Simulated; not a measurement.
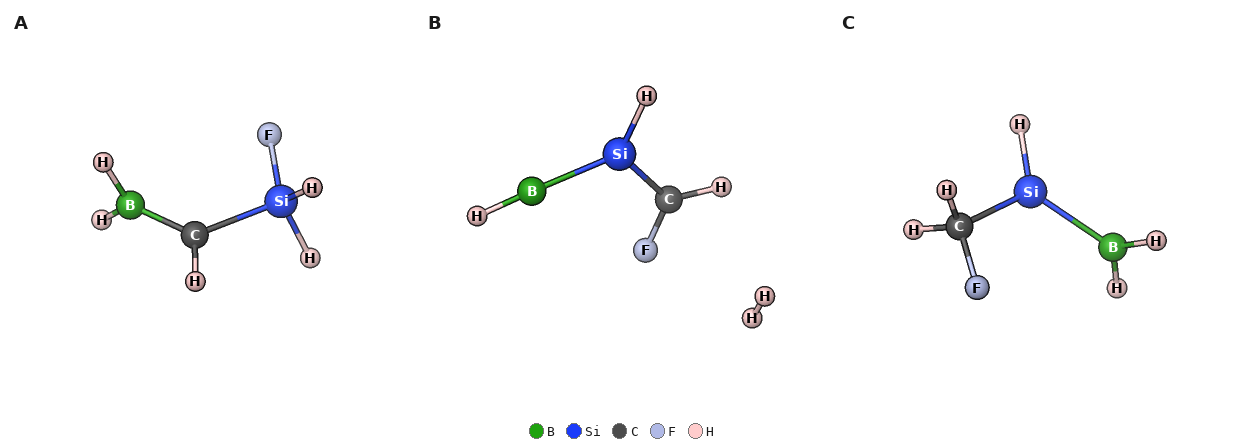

3 stationary structures of one formula. The species has charge +1 and is a spin singlet. Geometries: PBE-D4/def2-SVP. Electronic energies: PBE-D4/def2-SVP, without zero-point energy. No frequency run is at hand to confirm each as a minimum. Each is one conformer, not always the lowest.

**Which structure is the most stable?**

A is lowest; C lies 103.6 kJ/mol above it, B lies 336.9 kJ/mol above it.

Timing: 3 timed runs behind this (inputs of 9 atoms) needed 31 s to 2 min of wall time each, on 2 threads of AMD EPYC 7571. The hosts were shared with other jobs. The program was a development build.
